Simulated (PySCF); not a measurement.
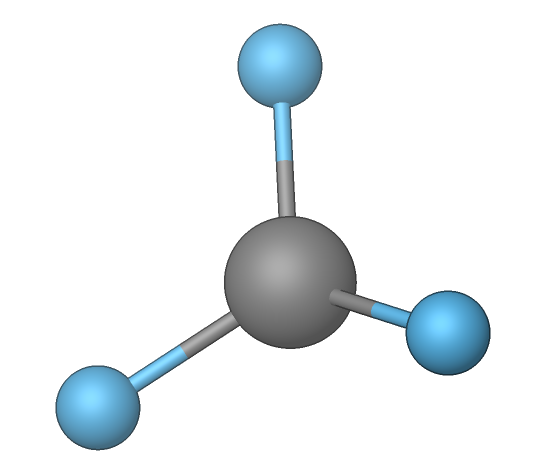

A ball-and-stick model of a molecule. Colours: lanthanum grey, chlorine blue.

Charge 0, singlet. The computed structure is the end point of a B3LYP/def2-SVP with core potentials optimisation.

What does the picture show?

The molecule is LaCl₃. This geometry has C3v symmetry.

More results for the same structure follow; atom numbers are the same in all pictures, views and colours differ.

Geometry

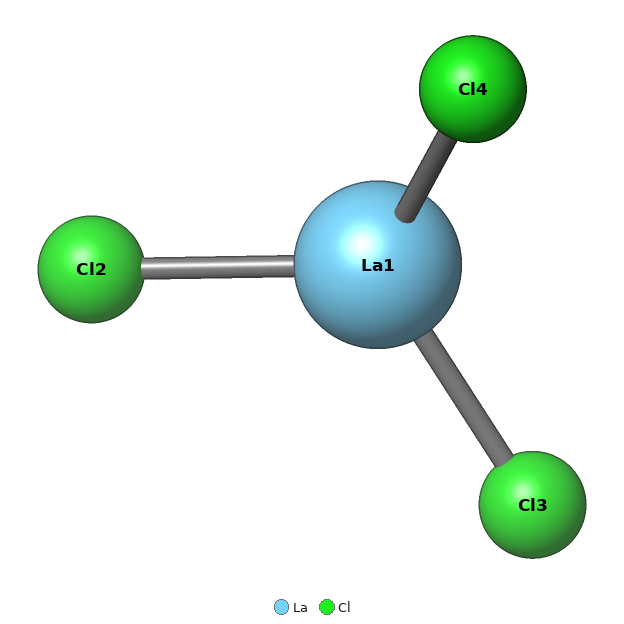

Atoms carry their numbers in the input.

Which atoms are bonded, and how long are the bonds?

```tsv
bond	length (Å)
La1–Cl2	2.621
La1–Cl3	2.621
La1–Cl4	2.621
```

Electronic properties

Properties computed with RKS-based B3LYP, La def2-SVP with ECP46, Cl def2-SVP; scalar-relativistic core potentials; density fitting (PySCF 2.14.0).

> What is the dipole moment?

2.66 D.

> Give the mean static polarisability at this level.

69.5 bohr³.

> What is the HOMO energy (Kohn–Sham orbital)?

−8.43 eV.

> What is the HOMO–LUMO gap?

5.28 eV.

The run warned: a mode under 25 cm-1 is near the numerical noise.

Vibrations

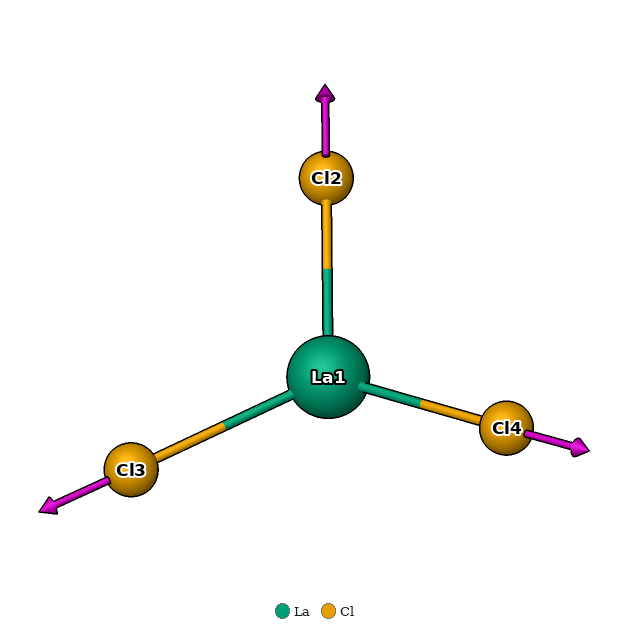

The arrows show one normal mode. Harmonic vibrations computed with RKS-based B3LYP, La def2-SVP with ECP46, Cl def2-SVP; scalar-relativistic core potentials; density fitting (PySCF 2.14.0) at a stationary point of the same level.

> What kind of motion is it?

Mostly in-phase stretching of 3 La–Cl bonds.

> Estimate its harmonic wavenumber.

315 cm⁻¹, symmetry a1 in C3v, infrared intensity 2.5 km/mol; it is mode 4 of 6 counted from the lowest.

The run warned: a mode under 25 cm-1 is near the numerical noise.

Charges

The questions are on atomic polar tensor charges. Level of theory: RKS-based B3LYP, La def2-SVP with ECP46, Cl def2-SVP; scalar-relativistic core potentials; density fitting (PySCF 2.14.0).

List the atomic polar tensor charges.

```csv
atom,value (e)
La1,2.12
Cl2,−0.71
Cl3,−0.71
Cl4,−0.71
```

The run warned: a mode under 25 cm-1 is near the numerical noise.

Its softest mode lies under 30 cm⁻¹, so another, bent or twisted shape can't be ruled out. The search tried a few shapes and spins; others may lie lower.

The PySCF run behind this (4 atoms in its input) took 13 s of wall time on 4 threads (processor not recorded).
